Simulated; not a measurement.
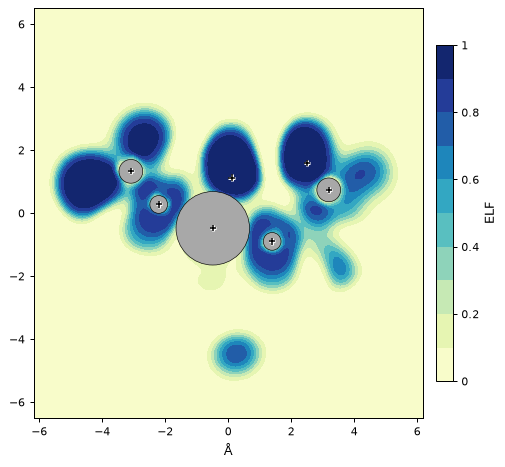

The electron localisation function on a plane through atoms (crosses mark nuclei in the plane; grey discs cover the cores).

These are results of an electronic-structure code, isolated molecule in a Gaussian basis; Kohn-Sham density functional theory, functional PBE0, not measurements.

Candidates:
A. C8H20O4W (triplet)
B. CHSbSi
C. C2H2Cl (doublet)

**Which candidate gave the map?**

Candidate A: C8H20O4W on the plane of atoms O9, W13 and H27, which holds C, O, W and H. C–O (1.41 Å): the ELF peaks at about 0.90 between the atoms, as expected for a polar covalent bond. W–O (1.89 Å): the ELF peaks at about 0.85 in the valence shell of O, 0.5 Å from its nucleus, and drops to about 0.20 between the two atoms.

Run times: 3 timed runs behind this (inputs of 4 to 33 atoms) needed 2.5 to 18 s of wall time each, on 1 to 8 threads of Arm Neoverse V2 or Intel Xeon Platinum 8375C (Ice Lake). The hosts were shared, so the times are rough. The program was a development build.
